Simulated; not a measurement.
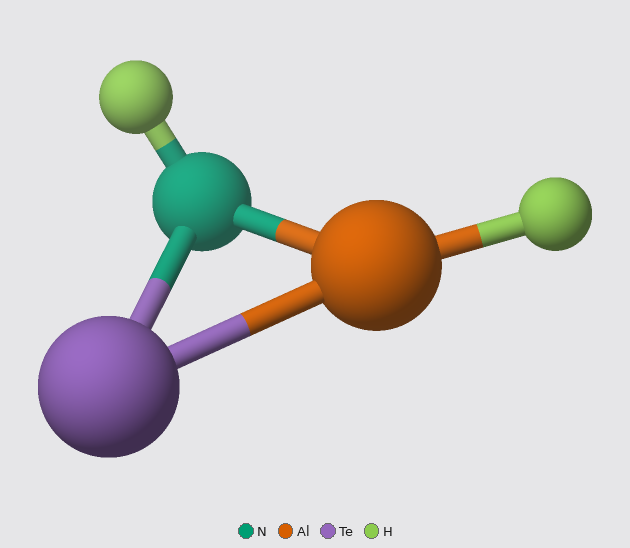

Geometry: moved along internal coordinates away from the minimum. Properties computed with RHF-CCSD(T), frozen core with filled d shells/def2-TZVPP, core potentials on Te.

Predict the main results.

The species is AlH₂NTe (`[NH]1[AlH][Te]1`).
- T1 diagnostic: 0.018

Cost: the run behind this (5 atoms in its input) took 13 s on 2 threads (processor not recorded). The program was a development build.
